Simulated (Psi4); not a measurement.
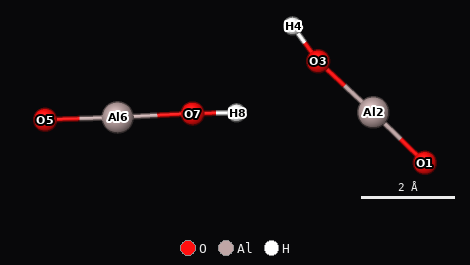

*The structure (ball-and-stick view, seen on its broad side; atoms are numbered from 1 in the order of the input). Sticks mark near contacts.*

# Interaction calculation, with input and output: Al2H2O4 (part 1 of 2)

- system: Al2H2O4, SMILES [O]=[Al][OH].[O]=[Al][OH]
- method: wB97X-D/cc-pVDZ, RKS (Psi4 1.11)

The geometry comes from this level: GFN2-xTB.

The program's output:
```
Psi4 1.11 release

   => Loading Basis Set <=

    Name: CC-PVDZ
    Role: ORBITAL
    Keyword: BASIS

   => WB97X-D: Empirical Dispersion <=

    Chai and Head-Gordon Dispersion Correction

        s6 =       1.000000

         ---------------------------------------------------------
                                   SCF
                              RKS Reference
                        1 Threads,   1525 MiB Core
         ---------------------------------------------------------

  ==> Geometry <==

    Molecular point group: c1
    Full point group: C1

    Geometry (in Bohr), charge = 0, multiplicity = 1:

       Center              X                  Y                   Z               Mass
    ------------   -----------------  -----------------  -----------------  -----------------
      Gh(O)          -6.049750320779    -4.553011640372     0.355060641712    15.994914619570
      Gh(AL)         -3.681545540356    -3.151968690957     1.468222713175    26.981538530000
      Gh(O)          -1.202111480187    -1.657913421648     2.552604255746    15.994914619570
      Gh(H)           0.155581151909    -0.940214336460     3.489606057793     1.007825032230
         O            5.555265685531     5.199165694450    -3.613666577929    15.994914619570
         AL           3.534316977921     3.347933290167    -2.467302018443    26.981538530000
         O            1.465029076022     1.439309903455    -1.226356666377    15.994914619570
         H            0.223252244462     0.316718098627    -0.558187302938     1.007825032230

  Running in c1 symmetry.

  Rotational constants: A =      0.34183  B =      0.01649  C =      0.01573 [cm^-1]
  Rotational constants: A =  10247.78959  B =    494.46931  C =    471.70966 [MHz]
  Nuclear repulsion =   87.519201295428360

  Charge       = 0
  Multiplicity = 1
  Electrons    = 30
  Nalpha       = 15
  Nbeta        = 15

  ==> Algorithm <==

  SCF Algorithm Type is DF.
  DIIS enabled.
  MOM disabled.
  Fractional occupation disabled.
  Guess Type is SAD.
  Energy threshold   = 1.00e-06
  Density threshold  = 1.00e-06
  Integral threshold = 1.00e-12

  ==> Primary Basis <==

  Basis Set: CC-PVDZ
    Blend: CC-PVDZ
    Number of shells: 46
    Number of basis functions: 102
    Number of Cartesian functions: 108
    Spherical Harmonics?: true
    Max angular momentum: 2

  ==> DFT Potential <==

   => LibXC <=

    Version 7.1.2

   => Composite Functional: WB97X-D <=

    wB97X-D Hyb-GGA Exchange-Correlation Functional

    Deriv               =              1
    GGA                 =           TRUE
    Meta                =          FALSE

    Exchange Hybrid     =           TRUE
    MP2 Hybrid          =          FALSE

   => Exchange-Correlation Functionals <=

    1.0000   wB97X-D range-separated functional

   => Exact (HF) Exchange <=

    0.7780            HF,LR [omega = 0.2000]
    0.2220               HF

   => LibXC Density Thresholds  <==

    XC_HYB_GGA_XC_WB97X_D:  1.00E-14

   => Molecular Quadrature <=

    Radial Scheme          =       TREUTLER
    Pruning Scheme         =           NONE
    Nuclear Scheme         =       TREUTLER

    Blocking Scheme        =         OCTREE
    BS radius alpha        =              1
    Pruning alpha          =              1
    Radial Points          =             75
    Spherical Points       =            302
    Total Points           =         173410
    Total Blocks           =           1362
    Max Points             =            256
    Max Functions          =             91
    Weights Tolerance      =       1.00E-15

   => Loading Basis Set <=

    Name: (CC-PVDZ AUX)
    Role: JKFIT
    Keyword: DF_BASIS_SCF

  ==> Integral Setup <==

  DFHelper Memory: AOs need 0.117 GiB; user supplied 0.781 GiB.
  SCF_SUBTYPE=INCORE selected. In-core MEM_DF algorithm will be used.
  Using in-core AOs.

  ==> MemDFJK: Density-Fitted J/K Matrices <==

    J tasked:                   Yes
    K tasked:                   Yes
    wK tasked:                  Yes
    Omega:                2.000E-01
    Memory [MiB]:               799
    Algorithm:                 Core
    Schwarz Cutoff:           1E-12
    Mask sparsity (%):      11.5148
    Fitting Condition:        1E-10

   => Auxiliary Basis Set <=

  Basis Set: (CC-PVDZ AUX)
    Blend: CC-PVDZ-JKFIT
    Number of shells: 186
    Number of basis functions: 550
    Number of Cartesian functions: 634
    Spherical Harmonics?: true
    Max angular momentum: 3

  Cached 100.0% of DFT collocation blocks in 0.337 [GiB].

  Minimum eigenvalue in the overlap matrix is 1.0142083138E-02.
  Reciprocal condition number of the overlap matrix is 2.4340630909E-03.
    Using symmetric orthogonalization.

  ==> Pre-Iterations <==

  SCF Guess: Superposition of Atomic Densities via on-the-fly atomic UHF (no occupation information).

   -------------------------
    Irrep   Nso     Nmo
   -------------------------
     A        102     102
   -------------------------
    Total     102     102
   -------------------------

  ==> Iterations <==

                           Total Energy        Delta E     RMS |[F,P]|

   @DF-RKS iter SAD:  -392.42319879574001   -3.92423e+02   0.00000e+00
   @DF-RKS iter   1:  -392.95687482114346   -5.33676e-01   1.04864e-02 DIIS/ADIIS
   @DF-RKS iter   2:  -391.40973737006107    1.54714e+00   1.98448e-02 DIIS/ADIIS
   @DF-RKS iter   3:  -393.38227905658363   -1.97254e+00   3.62531e-03 DIIS/ADIIS
   @DF-RKS iter   4:  -393.43048392820145   -4.82049e-02   1.46432e-03 DIIS/ADIIS
   @DF-RKS iter   5:  -393.43805206702262   -7.56814e-03   2.09966e-04 DIIS/ADIIS
   @DF-RKS iter   6:  -393.43821441158212   -1.62345e-04   6.17632e-05 DIIS
   @DF-RKS iter   7:  -393.43823178816524   -1.73766e-05   1.11652e-05 DIIS
   @DF-RKS iter   8:  -393.43823311799662   -1.32983e-06   1.74731e-06 DIIS
   @DF-RKS iter   9:  -393.43823323142595   -1.13429e-07   6.20928e-07 DIIS
  Energy and wave function converged.

  ==> Post-Iterations <==

   Electrons on quadrature grid:
      Ntotal   =   30.0000040486 ; deviation = 4.049e-06

    Orbital Energies [Eh]
    ---------------------

    Doubly Occupied:

       1A    -56.226021     2A    -19.291870     3A    -19.188807
       4A     -4.286579     5A     -2.825877     6A     -2.825873
       7A     -2.823402     8A     -1.118629     9A     -0.953167
      10A     -0.668493    11A     -0.459822    12A     -0.459613
      13A     -0.384273    14A     -0.340185    15A     -0.340150

    Virtual:

      16A     -0.005921    17A      0.058533    18A      0.084882
      19A      0.084903    20A      0.114125    21A      0.123445
      22A      0.127884    23A      0.201643    24A      0.233084
      25A      0.246493    26A      0.302670    27A      0.305034
      28A      0.317526    29A      0.346038    30A      0.346292
      31A      0.431933    32A      0.515879    33A      0.519840
      34A      0.533502    35A      0.547286    36A      0.598728
      37A      0.610999    38A      0.633177    39A      0.642707
      40A      0.645454    41A      0.648262    42A      0.704520
      43A      0.771444    44A      0.798926    45A      0.829017
      46A      0.862399    47A      0.879731    48A      0.996274
      49A      1.026998    50A      1.037254    51A      1.070266
      52A      1.140593    53A      1.210729    54A      1.218350
      55A      1.249062    56A      1.254419    57A      1.399885
      58A      1.546525    59A      1.548141    60A      1.603904
      61A      1.964564    62A      2.040799    63A      2.080068
      64A      2.109290    65A      2.161924    66A      2.407660
      67A      2.647466    68A      2.647946    69A      2.683553
      70A      2.776791    71A      2.776793    72A      2.857944
      73A      2.863894    74A      2.968491    75A      3.000928
      76A      3.096035    77A      3.179643    78A      3.524999
      79A      3.743290    80A      3.860918    81A      4.123390
      82A      4.137800    83A      4.155441    84A      4.156788
      85A      4.272279    86A      4.289573    87A      4.502714
      88A      4.524185    89A      4.559838    90A      5.061684
      91A      5.382213    92A      5.414402    93A      5.440722
      94A      5.563729    95A      5.578633    96A      6.882523
      97A     10.823796    98A     10.838224    99A     11.277178
     100A     33.411823   101A     33.479229   102A     88.515865

    Final Occupation by Irrep:
              A
    DOCC [    15 ]
    NA   [    15 ]
    NB   [    15 ]

  @DF-RKS Final Energy:  -393.43823323142595

   => Energetics <=

    Nuclear Repulsion Energy =             87.5192012954283598
    One-Electron Energy =                -719.7630536379188015
    Two-Electron Energy =                 264.7263035114791023
    DFT Exchange-Correlation Energy =     -25.9203264086513947
    Empirical Dispersion Energy =          -0.0003579917632477
    VV10 Nonlocal Energy =                  0.0000000000000000
    Total Energy =                       -393.4382332314259543

Computation Completed

Properties will be evaluated at   0.000000,   0.000000,   0.000000 [a0]

Properties computed using the SCF density matrix

 Multipole Moments:

 ------------------------------------------------------------------------------------
     Multipole            Electronic (a.u.)      Nuclear  (a.u.)        Total (a.u.)
 ------------------------------------------------------------------------------------

 L = 1.  Multiply by 2.5417464519 to convert [e a0] to [Debye]
 Dipole X            :       -103.8341434          102.3317310           -1.5024123
 Dipole Y            :        -98.3124010           96.9476557           -1.3647453
 Dipole Z            :         72.1654169          -71.3532995            0.8121174
 Magnitude           :                                                    2.1861626

 ------------------------------------------------------------------------------------

	total time  =          8 seconds =       0.13 minutes

    Psi4 run time: 0:00:07.94

    -----------------------------------------------------------------------
                               Psi4 1.11 release

    h
    h
    h

    -----------------------------------------------------------------------

    Memory:     1.5 GiB
    Threads:    1
                ecpint, einsums, f̶o̶r̶t̶e̶, gauxc, gcp, g̶d̶m̶a̶, geometric, g̶p̶u̶_̶d̶f̶c̶c̶,
                i̶n̶t̶e̶g̶r̶a̶t̶o̶r̶x̶x̶, i̶p̶i̶, libefp, m̶d̶i̶, m̶p̶2̶d̶, m̶r̶c̶c̶, ooo,
                o̶p̶e̶n̶f̶e̶r̶m̶i̶o̶n̶p̶s̶i̶4̶, pcmsolver, p̶s̶i̶4̶f̶o̶c̶k̶c̶i̶, p̶s̶i̶x̶a̶s̶,
                p̶y̶e̶i̶n̶s̶u̶m̶s̶, r̶e̶s̶p̶, s̶i̶m̶i̶n̶t̶, s̶n̶s̶m̶p̶2̶,
                v̶2̶r̶d̶m̶_̶c̶a̶s̶s̶c̶f̶

  ==> Geometry <==

    Molecular point group: c1
    Full point group: C1

    Geometry (in Bohr), charge = 0, multiplicity = 1:
```

Timing: the Psi4 run behind this (8 atoms in its input) needed 27 s (wall time) on one thread of AMD EPYC 7B13 (Zen 3). The host was shared, so the time is rough.
